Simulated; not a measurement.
## puckered GeSe bilayer, AA: dipole of the cell against applied field, fitted and tested on a withheld row

System: puckered GeSe bilayer, AA, 4 Ge and 4 Se in the cell. Cell as run: a = 4.254, b = 3.948, c = 26.446 Å, angles 90.0, 90.0, 90.0°, 8 atoms. From the study “Puckered GeSe bilayer (AA) in a perpendicular field”.

Method: plane-wave DFT, PBE-D3(BJ), built-in PAW; response to a field along the normal, atoms held. The program's warnings: dispersion switch in reach and xc potential rough in thin density. Semilocal functionals give gaps that are too small, and excitons are not included. Spin-orbit coupling is left out.

Computed values, one withheld:

| applied field (V/Å) | dipole of the cell (e·Å) |
| --- | --- |
| -0.4 | -0.3924 |
| -0.3 | -0.2942 |
| -0.2 | -0.1961 |
| -0.1 | -0.0980 |
| -0.05 | -0.0490 |
| 0 | 0.0000 |
| 0.05 | 0.0490 |
| 0.1 | 0.0980 |
| 0.2 | 0.1961 |
| 0.3 | ? |
| 0.4 | 0.3924 |

What dipole of the cell should the row at applied field = 0.3 V/Å hold? Fit a suitable law to the other rows.

**Law.** In a weak field the induced dipole is proportional to the field, so the points should lie on a straight line whose intercept is the permanent dipole. In symbols, p = c0 + c1 F, with dipole of the cell in e·Å.

**Fit.** Least squares on 10 rows: the means are -0.03 for F and -0.02942 for the value; the sums about the means are Sxx = 0.506 and Sxy = 0.496294. So c1 = Sxy/Sxx = 0.980818 and c0 = -0.02942 − c1 × (-0.03) = 4.5455e-6.

| applied field (V/Å) | computed | fit | computed − fit |
| --- | --- | --- | --- |
| -0.4 | -0.3924 | -0.39232 | -0.00008 |
| -0.3 | -0.2942 | -0.29424 | 0.00004 |
| -0.2 | -0.1961 | -0.19616 | 0.00006 |
| -0.1 | -0.0980 | -0.09808 | 0.00008 |
| -0.05 | -0.0490 | -0.04904 | 0.00004 |
| 0 | 0.0000 | 0.00000 | 0.00000 |
| 0.05 | 0.0490 | 0.04905 | -0.00005 |
| 0.1 | 0.0980 | 0.09809 | -0.00009 |
| 0.2 | 0.1961 | 0.19617 | -0.00007 |
| 0.4 | 0.3924 | 0.39233 | 0.00007 |

The slope, 0.981 e Å²/V, is the response of the cell; times 14.40 eV Å it is a polarisability volume α of 14.1 Å³. Over the cell's area of 16.8 Å², 4πα/A = 10.6 Å, which in a slab model is d (1 − 1/ε).

**Prediction.** At applied field = 0.3 V/Å the law predicts 0.29425 e·Å. The computed value is 0.2942 e·Å, within one unit of its last digit of the prediction. The row lies between fitted rows, so this is an interpolation. The miss is of the size of the rounding of the printed values.

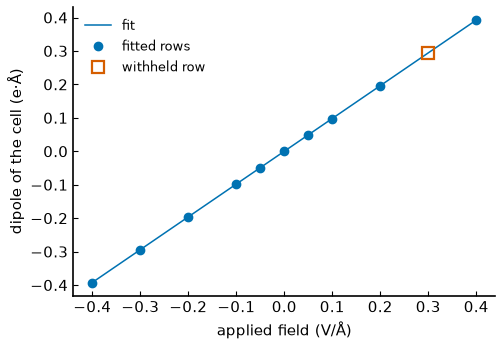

The rows, the fitted law and the withheld row.

Measured cost of this study's runs, whether or not they are used above (PBE-D3(BJ), GeSe, 8 atoms, k-mesh 10×12×1, cutoff 420 eV), all on 4 threads of Intel Xeon at 2.50GHz (Skylake/Cascade Lake), shared host:

| run | runs | wall time |
| --- | --- | --- |
| SCF, bands and DOS | 1 | 2.2 min |
| SCF and bands | 10 | 4.2 to 5.1 min each |

[Hosts, paths, dates, database ids (printed as entryN), source tags and the programs' standing remarks are cut or masked in the printed files.]

[Maps of the electrostatic potential energy from the program leave out the sawtooth potential of an applied field or a dipole correction, so their vacuum need not be flat; planar profiles and work functions include it.]
